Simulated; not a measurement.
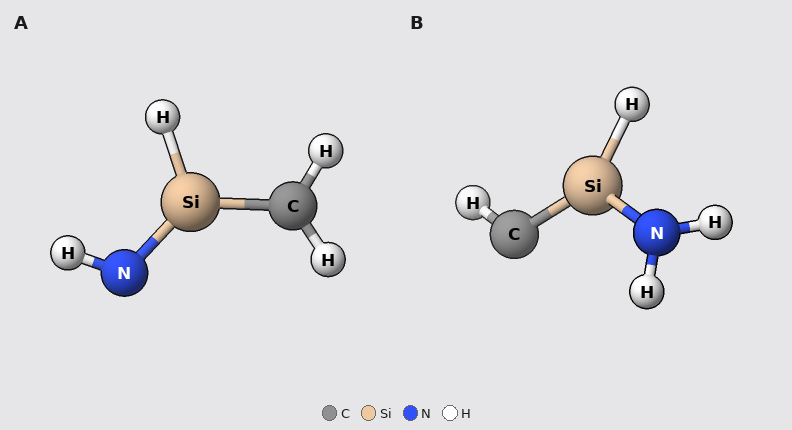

2 stationary structures of one formula. Charge −1, singlet. Geometries: PBE0-D4/def2-TZVPD. Electronic energies: PBE-D4/def2-TZVPPD, without zero-point energy. No frequency run is at hand to confirm each as a minimum. Each is one conformer, not always the lowest.

### Rank them by energy, lowest first.

A is lowest (Cs); B lies 1.381 eV above it (C1).

Give E(B) − E(A) in eV at these levels too: RHF-CCSD(T) (frozen core)/def2-TZVPPD; PBE0-D4/def2-TZVPPD; B3LYP-D4/def2-TZVPPD; PBE-D4/def2-TZVPPD; PBE0-D4/def2-TZVPD; r2SCAN-D4/def2-TZVPPD; ωB97M-V/def2-TZVPPD.

```csv
level,E(B) − E(A) (eV)
RHF-CCSD(T) (frozen core)/def2-TZVPPD,+1.375
PBE0-D4/def2-TZVPPD,+1.448
B3LYP-D4/def2-TZVPPD,+1.475
PBE-D4/def2-TZVPPD,+1.381
PBE0-D4/def2-TZVPD,+1.461
r2SCAN-D4/def2-TZVPPD,+1.438
ωB97M-V/def2-TZVPPD,+1.492
```

Time and hardware: 14 timed runs behind this (inputs of 7 atoms) took 1.8 to 28 s of wall time each (median 3 s), on 2 threads of Intel Xeon Platinum 8259CL. The hosts were shared, and the program was a development build.
